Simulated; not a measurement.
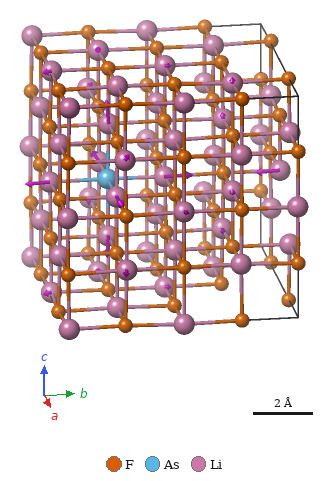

This is a relaxation of a defect cell of composition F$_{31}$AsLi$_{32}$ (cell charge +1). The starting structure is drawn; purple arrows show the displacements, 3 times their true length.

The picture is a ball-and-stick view of the cell of the calculation (origin shifted), seen from a free direction.

The atoms of the start lie slightly off their symmetric places, so part of the fall in energy undoes that.

Level of theory: DFT, PBEsol, PAW, plane waves. Settings: plane-wave cutoff 420 eV; k-point mesh 1 × 1 × 1; mesh shifted by (0.25, 0.25, 0.25); collinear spin; atoms relaxed in a fixed cell; force threshold 0.03 eV/Å; at most 80 steps.

### What happened in the run?

A Li atom moves most: 0.34 Å along +b. Largest moves by element: Li 0.34 Å, F 0.06 Å, As 0.02 Å. The lattice vectors keep their values. Near-neighbour distances that change, for instance: F–Li 2.057 → 1.695 Å, As–Li 1.978 → 2.313 Å, F–Li 2.023 → 1.695 Å, As–Li 2.007 → 2.314 Å. Among the angles between lasting bonds that change: Li–F–Li 88.1° → 106.5°, Li–F–Li 88.7° → 106.5°, Li–F–Li 89.6° → 106.5°. The energy falls by 3.931 eV per cell of the calculation in 4 geometry steps. The largest force component goes from 4.6 to 0.02 eV/Å.

Limits of the set-up: the periodic images lie only 8.0 Å apart, so the values are limited by the cell's size; the cell is charged, on a uniform background, and energies carry no finite-size correction.

Cost: the run behind this (64 atoms in its input, 2 SCF iterations) took 38 s of wall time on 7 threads of Arm Neoverse V2. Command: `dft run in.yaml --threads 7 --pin off --max-ram 13300MiB --runs-dir r --events-out ev --progress --plain`. The host was shared with other jobs. The program was a development build.
